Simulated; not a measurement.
# A vibronic line shape

A model of a colour centre with displaced harmonic modes; the modes are chosen for illustration and stand for no material. The left panel shows six vibrations and how strongly an electronic transition excites each, the right one the spectrum that follows at 300 K. The transition without any vibration lies at 1.862 eV (dashed).

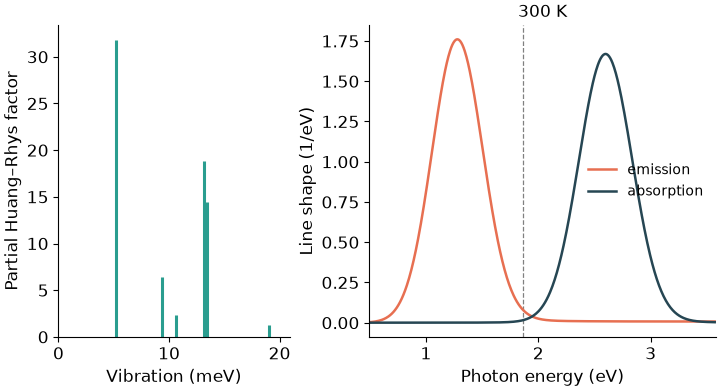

The Huang–Rhys factors add up to 75.05, the mean number of quanta that the transition leaves behind at low temperature. The mode at 13.2 meV carries the largest part of the relaxation energy, which is 0.72 eV in all. At absolute zero the zero-phonon line has a share exp(−75.05) = 2.5 × 10⁻³³ of the line shape, before the factor of the photon energy that emission and absorption add, so the spectrum is all sideband. Emission peaks at 1.280 eV and absorption at 2.600 eV, on either side of the zero-phonon line.

Values given without a source come from calculations.

The run (sum-sidebands (post-processing)) took 0.84 s on 1 thread of Arm Neoverse N1, shared host.
